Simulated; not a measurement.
# Reading g(r): 79SiO₂–21B₂O₃ (mol %) glass

A 79SiO₂–21B₂O₃ (mol %) glass at 2.22 g/cm³. 96 atoms were held at 4000 K as a melt, then quenched to 300 K at 100 K/ps, with Guillot and Sator's pair potential (2007) with the boron terms of Wang and co-workers (2018). After that cell and atoms were relaxed with PBE, which took the density from 2.10 to 2.22 g/cm³. g(r) compares the number of pairs at each distance with that of a uniform spread of atoms; distances are smeared by 0.05 Å.

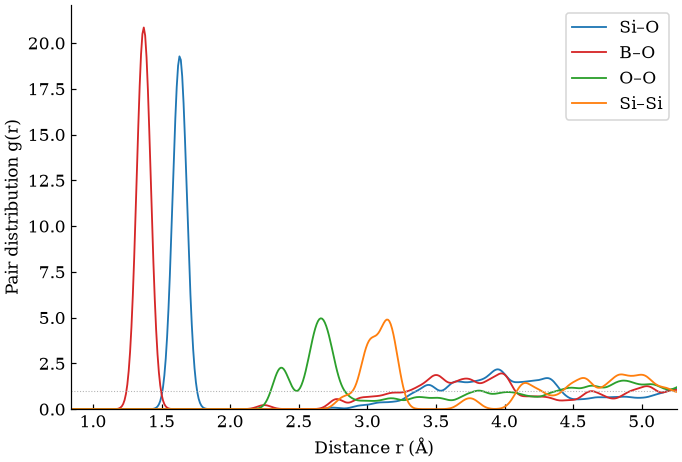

## Read from the plot

1. Whose first peak comes first?
2. How many O neighbours has a Si atom, and does the number depend on a cutoff?

## Answers

1. B–O, at 1.37 Å.
2. The Si–O bonds average 1.64 Å, with a spread of 0.01 Å, and no Si–O pair lies between 1.67 and 2.74 Å, so neighbours can be counted without a choice of cutoff: every Si atom has four.

Values given without a source come from calculations.

Cost of the run (cell relaxation, PBE, Si11B6O31, 96 atoms, k-mesh 1×1×1, cutoff 420 eV): 4 min of wall time on 4 threads of Arm Neoverse V2, shared host.
